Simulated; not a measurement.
Run report: Cs8Pb8Br24, single-point calculation

System: Cs8Pb8Br24 (defect cell, 40 atoms in the cell).
Method: DFT, HSE06, PAW, plane waves (unnamed code).

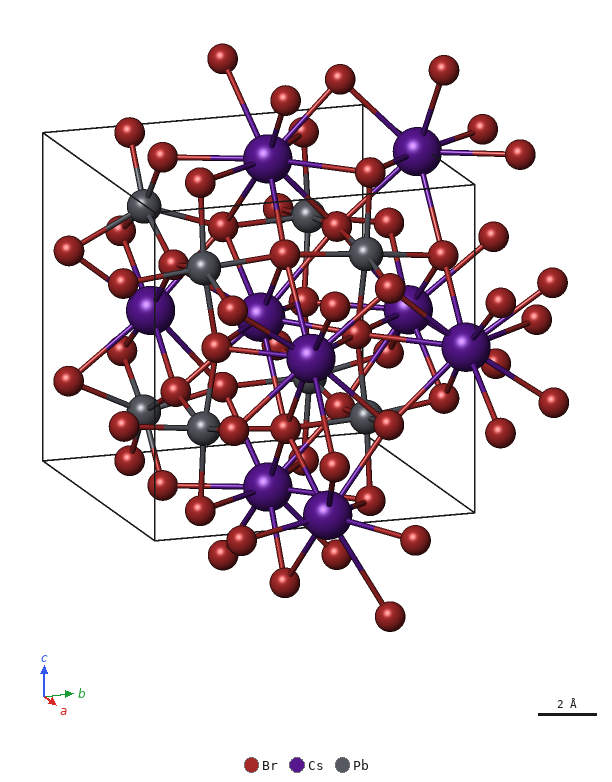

**Figure 1.** The structure (ball-and-stick view of the cell of the calculation, seen slightly off an axis; bonded neighbours outside the cell are drawn too). An atom can appear more than once, as a periodic image.

**The input**
```yaml
crystal:
  lattice:
    - [11.763330, 0.000000, 0.000000]
    - [0.000000, 11.763330, 0.000000]
    - [0.000000, 0.000000, 11.763330]
  atoms:
    - { symbol: Br, position: [0.068520, 0.247400, 0.996073] }
    - { symbol: Br, position: [0.389480, 0.238483, 0.999751] }
    - { symbol: Br, position: [0.236984, 0.732060, 0.996680] }
    - { symbol: Br, position: [0.296425, 0.712577, 0.496120] }
    - { symbol: Br, position: [0.714750, 0.242130, 0.001447] }
    - { symbol: Br, position: [0.742354, 0.283814, 0.501689] }
    - { symbol: Br, position: [0.766808, 0.755091, 0.001026] }
    - { symbol: Br, position: [0.722257, 0.728843, 0.501056] }
    - { symbol: Br, position: [0.997414, 0.248153, 0.313823] }
    - { symbol: Br, position: [0.003319, 0.242004, 0.681138] }
    - { symbol: Br, position: [0.996361, 0.733025, 0.289652] }
    - { symbol: Br, position: [0.000263, 0.735573, 0.706457] }
    - { symbol: Br, position: [0.481462, 0.247198, 0.307207] }
    - { symbol: Br, position: [0.488754, 0.237858, 0.696443] }
    - { symbol: Br, position: [0.497432, 0.755300, 0.219455] }
    - { symbol: Br, position: [0.500985, 0.743632, 0.772873] }
    - { symbol: Br, position: [0.240824, 0.996300, 0.302133] }
    - { symbol: Br, position: [0.249313, 0.994450, 0.700964] }
    - { symbol: Br, position: [0.232343, 0.480641, 0.240555] }
    - { symbol: Br, position: [0.249508, 0.476073, 0.733128] }
    - { symbol: Br, position: [0.730747, 0.998125, 0.283135] }
    - { symbol: Br, position: [0.732756, 0.994895, 0.719335] }
    - { symbol: Br, position: [0.740149, 0.499870, 0.235609] }
    - { symbol: Br, position: [0.743509, 0.496460, 0.767391] }
    - { symbol: Cs, position: [0.967968, 0.984147, 0.498311] }
    - { symbol: Cs, position: [0.992106, 0.543132, 0.029773] }
    - { symbol: Cs, position: [0.957580, 0.502929, 0.502741] }
    - { symbol: Cs, position: [0.550830, 0.977883, 0.993172] }
    - { symbol: Cs, position: [0.502516, 0.966364, 0.500400] }
    - { symbol: Cs, position: [0.518160, 0.521810, 0.002017] }
    - { symbol: Cs, position: [0.522681, 0.498013, 0.522842] }
    - { symbol: Cs, position: [0.249080, 0.249754, 0.497975] }
    - { symbol: Pb, position: [0.223310, 0.237569, 0.184049] }
    - { symbol: Pb, position: [0.229593, 0.236252, 0.811256] }
    - { symbol: Pb, position: [0.246742, 0.747861, 0.252562] }
    - { symbol: Pb, position: [0.248474, 0.743248, 0.743631] }
    - { symbol: Pb, position: [0.731797, 0.247218, 0.255597] }
    - { symbol: Pb, position: [0.739992, 0.244369, 0.746951] }
    - { symbol: Pb, position: [0.747040, 0.750010, 0.251583] }
    - { symbol: Pb, position: [0.753132, 0.746801, 0.750576] }
  symmetry: { detect: false }
kpoints:
  mp_grid: { grid: [1, 1, 1], shift: [0.25, 0.25, 0.25] }
hamiltonian:
  xc: hse06
scf:
  occupations: { method: fermi_dirac, width: 0.01 }
output:
  forces: true
  eigenvalues: true
  populations: true
  eigenstates: { kpoints: [[0.25, 0.25, 0.25]], e_range: [-6.0, 6.0], localisation: true }
```

Launched with:
```bash
dft run in.yaml --threads 4 --pin off --max-ram 42750MiB --runs-dir r --events-out ev --progress --plain --backend cuda --devices 0, --max-vram 37GiB
```

**What the program printed**
```
Pseudopotentials: kind: paw
Functional definition: HSE06
  parameter a = 0.25
  parameter omega = 0.11/bohr
  exchange = pbe_x - a*pbe_x_sr(omega) + a*exact_x_sr(omega)
  correlation = pbe_c
Crystal: 40 atoms, lattice volume = 1627.762 Å³
Basis set: ecut = 420 eV, 31799 PW (Γ), exchange–correlation on 160×160×160 points (8 copies of the dense FFT grid, shifted against one another)
Bands: 216, of which v1, the nominal top of the filled ones, is band 176 counted from 1 (175 counted from 0)
Symmetry: 1 space group operations
k-points: 1
Non-local potential: Br, projectors of the file, l = 0: 2, l = 1: 2, l = 2: 2
Non-local potential: Cs, projectors of the file, l = 0: 3, l = 1: 2, l = 2: 2, l = 3: 2
Non-local potential: Pb, projectors of the file, l = 0: 2, l = 1: 2, l = 2: 2, l = 3: 2
PAW form: soft (Blöchl's): semilocal exchange-correlation on the pseudo side does not see the compensation charge
PAW frozen core: Br, regenerated for the run's functional, and the local potential with it (the file was generated under x = pbe(κ = 0.804, μ = 0.2195149727645171), c = pbe(β = 0.06672455060314922))
PAW frozen core: Cs, regenerated for the run's functional, and the local potential with it (the file was generated under x = pbe(κ = 0.804, μ = 0.2195149727645171), c = pbe(β = 0.06672455060314922))
PAW frozen core: Pb, regenerated for the run's functional, and the local potential with it (the file was generated under x = pbe(κ = 0.804, μ = 0.2195149727645171), c = pbe(β = 0.06672455060314922))
PAW one-centre angular grid: Br, 110 points (default); XC on 64 Gauss nodes
PAW one-centre angular grid: Cs, 194 points (default); XC on 96 Gauss nodes
PAW one-centre angular grid: Pb, 590 points (default); XC on 64 Gauss nodes
Initial density: superposition of atomic densities (neutral atoms: chi_scale 0, normalization atom), corrected by the library's trained network
Initial wavefunctions: pseudopotential atomic-orbital guess
Functional: x = pbe(κ = 0.804, μ = 0.2195149727645171), c = pbe(β = 0.06672455060314922), warm-up for x = pbe(κ = 0.804, μ = 0.2195149727645171) + 0.25 (exact − pbe) at short range (hse, ω = 0.20786987370883472 Å⁻¹), c = pbe(β = 0.06672455060314922); HSE06 as pw.x's `hse` composes it (authors' and Libxc's form: `xc: wpbeh`)
SCF iter   1: F=—  HF=-207464.941304 eV  |F-HF|=—  |Δ(HF+E_count)|=         —  Δρ=1.41e-3  dr2=5.06e-2  ethr=1.77e-3  ⟨swp⟩=20.0  Hψ=1142  notcnv=1
preconditioner: auto → none  [insulator: Δε(μ)=2.976 eV  Ē_g=12.609 eV  σ=0.010 eV  W_gap=1.00  n_scr=250 (ndim 8)  ℏωp=16.9 eV  f_vac=0.103  D(μ)=0.00/eV (n_scr^D=0)]
iter 2 solved again at ethr=1.37e-6 eV; its pass at ethr=1.44e-5 eV (dr2=4.82e-3 eV) is discarded
SCF iter   2: F=—  HF=-207464.945404 eV  |F-HF|=—  |Δ(HF+E_count)|=   4.10e-3  Δρ=4.32e-4  dr2=4.82e-3  ethr=1.37e-6  ⟨swp⟩=4.0  Hψ=1244  notcnv=0  defer=1
SCF iter   3: F=-207464.945249 eV  HF=-207464.945175 eV  |F-HF|=7.40e-5  |Δ(HF+E_count)|=   2.29e-4  Δρ=2.32e-4  dr2=8.98e-4  ethr=1.37e-6  ⟨swp⟩=9.0  Hψ=650  notcnv=0  defer=3
SCF 1 stopped early in 3 iterations: F = -207464.945249 eV  dr2 = 8.98e-4
  greatest PAW one-centre occupation: 0.981 electrons in one spin orbital (limit 2), on the Pb atom at site 35 (counted from 0), in its partial waves of l = 2
Initial density: handed on by an earlier stage of this run
Initial wavefunctions: those handed on with the density
Functional: x = pbe(κ = 0.804, μ = 0.2195149727645171) + 0.25 (exact − pbe) at short range (hse, ω = 0.20786987370883472 Å⁻¹), c = pbe(β = 0.06672455060314922); HSE06 as pw.x's `hse` composes it (authors' and Libxc's form: `xc: wpbeh`)
Exchange kernel: α = 0.2500, screened, ω = 0.2079 Å⁻¹, Wigner–Seitz truncation, v(0) = 972.7864 eV·Å³, q-mesh 1×1×1, nearest image of the exchange supercell L = 11.76 Å, pair-density grid 54×54×54, without the augmentation charges, whose exchange is taken in its separable form (sized by the pseudopotential files, 80×80×80 at the most)
Frozen-core exchange: fock
SCF iter   1: F=—  HF=-207580.294566 eV  |F-HF|=—  |Δ(HF+E_count)|=         —  Δρ=3.88e-3  dr2=2.46e-1  ethr=2.55e-6  ⟨swp⟩=13.0  Hψ=1201  notcnv=0
preconditioner: auto → none  [insulator: Δε(μ)=3.818 eV  Ē_g=14.297 eV  σ=0.010 eV  W_gap=1.00  n_scr=250 (ndim 8)  ℏωp=16.9 eV  f_vac=0.102  D(μ)=0.00/eV (n_scr^D=0)]
SCF iter   2: F=—  HF=-207580.210754 eV  |F-HF|=—  |Δ(HF+E_count)|=   8.38e-2  Δρ=1.48e-3  dr2=3.11e-2  ethr=2.55e-6  ⟨swp⟩=7.0  Hψ=829  notcnv=0
SCF iter   3: F=—  HF=-207580.273248 eV  |F-HF|=—  |Δ(HF+E_count)|=   6.25e-2  Δρ=7.12e-4  dr2=1.25e-2  ethr=2.55e-6  ⟨swp⟩=7.0  Hψ=758  notcnv=0
SCF iter   4: F=—  HF=-207580.269326 eV  |F-HF|=—  |Δ(HF+E_count)|=   3.92e-3  Δρ=1.10e-4  dr2=7.98e-4  ethr=2.55e-6  ⟨swp⟩=6.0  Hψ=621  notcnv=0
SCF iter   5: F=—  HF=-207580.269868 eV  |F-HF|=—  |Δ(HF+E_count)|=   5.42e-4  Δρ=8.20e-5  dr2=1.96e-4  ethr=1.99e-7  ⟨swp⟩=8.0  Hψ=557  notcnv=0
SCF iter   6: F=-207580.269827 eV  HF=-207580.269830 eV  |F-HF|=2.68e-6  |Δ(HF+E_count)|=   3.78e-5  Δρ=2.43e-5  dr2=1.58e-5  ethr=4.98e-8  ⟨swp⟩=3.0  Hψ=451  notcnv=0
SCF 2 stopped early in 6 iterations: F = -207580.269827 eV  dr2 = 1.58e-5
  Residual-converged pass: ⟨swp⟩=5.0  Hψ=747  notcnv=0  max |occ|·‖R‖ = 5.9e-6 eV (tolerance 6.7e-6 eV)  dr2=1.53e-5  dr2_onsite=7.05e-7  max |Δocc| = 0.0e0
  greatest PAW one-centre occupation: 0.982 electrons in one spin orbital (limit 2), on the Pb atom at site 35 (counted from 0), in its partial waves of l = 2
hybrid outer 1: dexx = +7.705e-2 eV, tail = 1.47e-4 eV
SCF iter   1: F=—  HF=-207580.271540 eV  |F-HF|=—  |Δ(HF+E_count)|=         —  Δρ=2.73e-5  dr2=1.94e-5  ethr=2.09e-7  ⟨swp⟩=10.0  Hψ=562  notcnv=0
preconditioner: auto → none  [insulator: Δε(μ)=3.783 eV  Ē_g=14.282 eV  σ=0.010 eV  W_gap=1.00  n_scr=250 (ndim 8)  ℏωp=16.9 eV  f_vac=0.108  D(μ)=0.00/eV (n_scr^D=0)]
SCF iter   2: F=—  HF=-207580.271538 eV  |F-HF|=—  |Δ(HF+E_count)|=   1.74e-6  Δρ=9.00e-6  dr2=9.58e-7  ethr=4.71e-9  ⟨swp⟩=4.0  Hψ=560  notcnv=0
SCF iter   3: F=—  HF=-207580.271540 eV  |F-HF|=—  |Δ(HF+E_count)|=   1.12e-6  Δρ=5.13e-6  dr2=2.44e-7  ethr=2.11e-10  ⟨swp⟩=9.0  Hψ=670  notcnv=0
SCF iter   4: F=—  HF=-207580.271540 eV  |F-HF|=—  |Δ(HF+E_count)|=   1.37e-8  Δρ=2.04e-6  dr2=3.06e-8  ethr=5.75e-11  ⟨swp⟩=3.0  Hψ=418  notcnv=0
SCF iter   5: F=-207580.271540 eV  HF=-207580.271540 eV  |F-HF|=4.48e-9  |Δ(HF+E_count)|=   5.91e-9  Δρ=4.05e-7  dr2=9.76e-9  ethr=7.58e-12  ⟨swp⟩=4.0  Hψ=479  notcnv=0
SCF 3 converged in 5 iterations: F = -207580.271540 eV  dr2 = 9.76e-9
  Residual-converged pass: ⟨swp⟩=3.0  Hψ=544  notcnv=0  max |occ|·‖R‖ = 1.5e-6 eV (tolerance 2.0e-6 eV)  dr2=1.01e-8  dr2_onsite=1.03e-10  max |Δocc| = 0.0e0
  greatest PAW one-centre occupation: 0.982 electrons in one spin orbital (limit 2), on the Pb atom at site 33 (counted from 0), in its partial waves of l = 2
hybrid outer 2: dexx = +1.560e-6 eV, tail = 4.53e-8 eV, Δε = 3.61e-3 eV (about 7.38e-5 eV left of the loop's levels), ΔF = 1.67e-2 eV/Å (tail 1.60e-3)
SCF iter   1: F=—  HF=-207580.271540 eV  |F-HF|=—  |Δ(HF+E_count)|=         —  Δρ=7.19e-7  dr2=1.94e-8  ethr=6.44e-11  ⟨swp⟩=15.0  Hψ=676  notcnv=0
preconditioner: auto → none  [insulator: Δε(μ)=3.782 eV  Ē_g=14.283 eV  σ=0.010 eV  W_gap=1.00  n_scr=250 (ndim 8)  ℏωp=16.9 eV  f_vac=0.108  D(μ)=0.00/eV (n_scr^D=0)]
SCF iter   2: F=-207580.271540 eV  HF=-207580.271540 eV  |F-HF|=3.61e-9  |Δ(HF+E_count)|=   3.23e-9  Δρ=2.62e-7  dr2=4.08e-9  ethr=5.38e-12  ⟨swp⟩=4.0  Hψ=484  notcnv=0
SCF 4 converged in 2 iterations: F = -207580.271540 eV  dr2 = 4.08e-9
  Residual-converged pass: ⟨swp⟩=3.0  Hψ=522  notcnv=0  max |occ|·‖R‖ = 9.7e-7 eV (tolerance 1.1e-6 eV)  dr2=4.40e-9  dr2_onsite=5.49e-11  max |Δocc| = 0.0e0
```

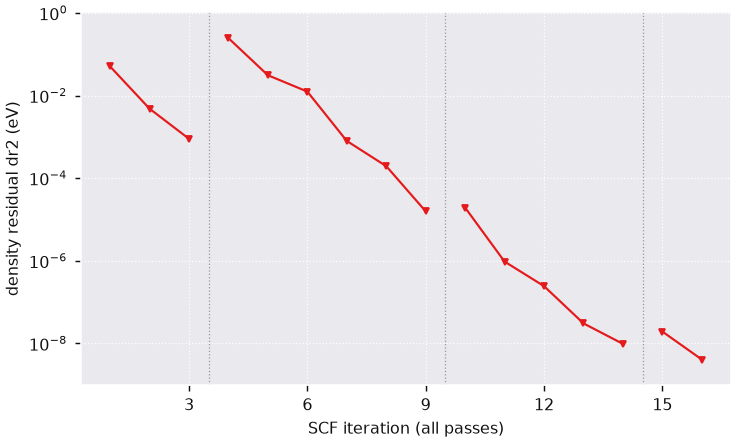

**Figure 2.** Convergence of the self-consistent field: density residual dr2 against the SCF iteration. The run starts with a semilocal functional; after that each stretch between dotted lines is one SCF of the hybrid functional between two exact rebuilds of the exchange operator by the outer loop. Early passes are stopped at a loose threshold. The passes take 3, 6, 5 and 2 iterations.

```
hybrid outer 3: dexx = +8.463e-10 eV, tail = 8.27e-9 eV, Δε = 5.67e-5 eV (about 3.92e-5 eV left of the loop's levels), ΔF = 3.23e-4 eV/Å (tail 3.86e-4)
NSCF: frozen V_eff on 1 k-points
hybrid SCF converged: 3 outer / 13 inner (+3 warm-up), last move |dexx| = 8.46e-10 eV, tail = 8.27e-9 eV
Stability not checked: this state was not tested for a lower state beside it, because the functional holds exact exchange (a hybrid, or Hartree-Fock), whose exchange loop this test does not read (fock_operator; see scf.lower_state_search)
Free energy (F): -207580.271540 eV
Harris-Foulkes:  -207580.271540 eV  (|F-HF|=3.61e-9)
Internal energy: -207580.271540 eV  (E = F + TS)
E sigma→0 (E₀):  -207580.271540 eV
Fermi energy:    3.980142 eV
--- Per-component energies (eV) ---
  E_band       = -2450.677465
  E_kinetic    = 6624.215621
  E_local      = -21703.953333  (includes V_loc(G=0)·N_el)
  E_nonlocal   = 4721.276824
  E_hartree    = 8031.888949
  E_xc         = -7529.260101
  E_vxc        = -3660.649318  (∫ρ·V_xc dr)
  E_exx        = -697.537876  (= α·E_x^exact, valence–valence)
  E_paw        = -179086.360489  (= ΣΔE_a)
  E_vpaw       = -3100.269981  (= ΣTr[D̂ρ^β])
  E_aug_tail   = 0.000373  (compensation charges beyond the density's cutoff)
  E_ewald      = -17933.209174
  E_core_change = -7.332339  (= ΣΔE_core)
  E_smearing   = -0.000000  (= −TS)
  E_closure    = 0.000003  (closes the sum)
  Σ components = -207580.271540   (vs F -207580.271540, Δ=0.00e0)
--- Forces (eV/Å), atoms counted from 1 ---
  atom   1  Br    -0.03734985    -0.03905412    -0.00396428
  atom   2  Br     0.00815595    -0.00509948     0.00786239
  atom   3  Br    -0.01149510     0.04552074    -0.00260412
  atom   4  Br    -0.00769539    -0.01688003    -0.01601709
  atom   5  Br     0.02687458    -0.00369517    -0.00001206
  atom   6  Br    -0.02444806    -0.02427866    -0.00513194
  atom   7  Br     0.04093145     0.02879499    -0.00445581
  atom   8  Br    -0.00767890     0.00086429    -0.00067283
  atom   9  Br     0.02071174    -0.00409897    -0.01013848
  atom  10  Br     0.00931778    -0.00311411     0.01269871
  atom  11  Br     0.02255910     0.02802879     0.00668818
  atom  12  Br     0.01137896     0.00549276     0.01949957
  atom  13  Br     0.00924623     0.01497792     0.00026115
  atom  14  Br    -0.00560890    -0.01136703     0.00115434
  atom  15  Br    -0.01755153    -0.00327497     0.00543287
  atom  16  Br    -0.00907314     0.00539503     0.00414493
  atom  17  Br    -0.00349227    -0.01757535    -0.00870909
  atom  18  Br    -0.01500703    -0.01167875     0.00787957
  atom  19  Br     0.03138595     0.01066722     0.00351425
  atom  20  Br    -0.00776093     0.01222416     0.02817011
  atom  21  Br     0.01418146     0.01516090    -0.01665358
  atom  22  Br     0.01888871     0.01006694     0.01177853
  atom  23  Br     0.00131660    -0.01131015    -0.00029738
  atom  24  Br     0.01658030    -0.00767750     0.02096362
  atom  25  Cs     0.02105854    -0.00792155    -0.00103994
  atom  26  Cs    -0.01972834    -0.02103049    -0.06114532
  atom  27  Cs     0.04262021     0.00050796    -0.00739685
  atom  28  Cs    -0.04451488    -0.00010242     0.00089818
  atom  29  Cs    -0.00682742     0.01411856    -0.00294455
  atom  30  Cs    -0.02786006    -0.02157466     0.00612785
  atom  31  Cs    -0.03658359     0.01262754    -0.02121333
  atom  32  Cs    -0.00616369     0.01999531     0.00126676
  atom  33  Pb    -0.02144016    -0.02689602    -0.02930805
  atom  34  Pb    -0.02231922    -0.01926660     0.02916120
  atom  35  Pb    -0.00221261     0.01295929     0.00084232
  atom  36  Pb    -0.01060948     0.00705910     0.00586386
  atom  37  Pb     0.01386419     0.00425713    -0.00779505
  atom  38  Pb     0.02084932    -0.01180565     0.01569519
  atom  39  Pb     0.00196986     0.00596676    -0.01158729
  atom  40  Pb     0.01354418     0.01301277     0.02119970
  max |Σ_I F_I| component: 1.62e-5 eV/Å
--- Band table (eV) ---
  k-point 0: bands = ["-20.1225", "-19.6579", "-19.6557", "-19.6130", "-19.5978", "-19.5590", "-19.5324", "-19.5295", "-15.5783", "-15.5525", "-15.5157", "-15.4966", "-15.4870", "-15.4818", "-15.4729", "-15.4699", "-15.4606", "-15.4540", "-15.4468", "-15.4435", "-15.4382", "-15.4340", "-15.4300", "-15.4184", "-15.4177", "-15.4132", "-15.3984", "-15.3785", "-15.3700", "-15.3646", "-15.3638", "-15.3525", "-15.3485", "-15.3428", "-15.3405", "-15.3373", "-15.3349", "-15.3346", "-15.3310", "-15.3293",
      "-15.3261", "-15.3228", "-15.3018", "-15.2930", "-15.2847", "-15.2818", "-15.2732", "-15.2682", "-13.0649", "-13.0119", "-12.8891", "-12.7848", "-12.7662", "-12.7110", "-12.6980", "-12.6804", "-12.6737", "-12.6044", "-12.5711", "-12.5411", "-12.4884", "-12.4691", "-12.4472", "-12.4280", "-12.3771", "-12.3674", "-12.2912", "-12.2491", "-12.1876", "-12.1500", "-12.1307", "-12.0825", "-6.4044", "-6.0649", "-6.0366", "-6.0044", "-5.7388", "-5.6520", "-5.5831", "-5.5600",
      "-5.5323", "-5.5259", "-5.5168", "-5.5108", "-5.5065", "-5.5026", "-5.4787", "-5.4735", "-5.4636", "-5.4509", "-5.4464", "-5.4224", "-5.4162", "-5.4076", "-5.4028", "-5.3958", "-5.3818", "-5.3781", "-5.3728", "-5.3676", "-5.3239", "-5.1668", "-5.1054", "-4.8213", "-1.3597", "-1.2968", "-1.2202", "-1.1734", "-1.1280", "-1.0959", "-1.0304", "-0.9515", "-0.8967", "-0.8157", "-0.7576", "-0.5482", "-0.4856", "-0.2854", "-0.2423", "-0.2010",
      "-0.1810", "-0.1331", "-0.1184", "-0.0640", "-0.0029", "0.0311", "0.0361", "0.0812", "0.1276", "0.1625", "0.1857", "0.2378", "0.2562", "0.2732", "0.3012", "0.3403", "0.3645", "0.3914", "0.4225", "0.4308", "0.4588", "0.5075", "0.5196", "0.5364", "0.5479", "0.5623", "0.5969", "0.6214", "0.6404", "0.6475", "0.6754", "0.7098", "0.7362", "0.7570", "0.7791", "0.8257", "0.8455", "0.8745", "0.8968", "0.9193",
      "0.9624", "0.9754", "0.9958", "1.0438", "1.0717", "1.1171", "1.1771", "1.1959", "1.2700", "1.3461", "1.3947", "1.5186", "1.6477", "1.7601", "1.8210", "2.0889", "5.8714", "6.0293", "6.1245", "6.1857", "6.3364", "6.3820", "6.4443", "6.5192", "6.6017", "6.6653", "6.7322", "7.0459", "7.1654", "7.4014", "7.5756", "7.6981", "7.8554", "7.9751", "8.1597", "8.2297", "8.3187", "8.3826", "8.4430", "8.5254",
      "8.6157", "8.6808", "8.7200", "8.7602", "8.8210", "8.9041", "8.9840", "8.9971", "9.0488", "9.1427", "9.1795", "9.2052", "9.2471", "9.2923", "9.3471", "9.3829"]
--- Löwdin populations: 40 sites ---
  site symbol       q [e]
     0     Br      7.2911
     1     Br      7.3443
     2     Br      7.4358
     3     Br      7.4110
     4     Br      7.4335
     5     Br      7.3911
     6     Br      7.4132
     7     Br      7.4157
     8     Br      7.4851
     9     Br      7.4888
    10     Br      7.4190
    11     Br      7.4057
    12     Br      7.4968
    13     Br      7.4911
    14     Br      7.4162
    15     Br      7.4270
    16     Br      7.4512
    17     Br      7.4482
    18     Br      7.4368
    19     Br      7.4441
    20     Br      7.4046
    21     Br      7.4071
    22     Br      7.4167
    23     Br      7.4154
    24     Cs      8.2397
    25     Cs      8.2315
    26     Cs      8.2469
    27     Cs      8.2278
    28     Cs      8.2498
    29     Cs      8.2416
    30     Cs      8.2429
    31     Cs      8.2202
    32     Pb     13.3618
    33     Pb     13.3554
    34     Pb     13.3391
    35     Pb     13.3387
    36     Pb     13.3330
    37     Pb     13.3308
    38     Pb     13.3885
    39     Pb     13.3869
  spilling = 0.003057 (of n_electrons = 352.000000)
```

**Key numbers**

- outcome: converged
- electrons treated: 352
- free energy: −207580.2715 eV
- Fermi energy: 3.980 eV
- largest force (length of the vector): 0.068 eV/Å
- hardware: 1 × NVIDIA H100 80GB HBM3, 4 threads of AMD EPYC, 45 GiB of memory available, shared host
- wall time: 21 s (CPU time 54 s)
- peak memory: 3.3 GiB

**Notes**

Spin–orbit coupling is left out, which matters for Pb. The k-point mesh is coarse for a cell of this size, so the results may not be converged.
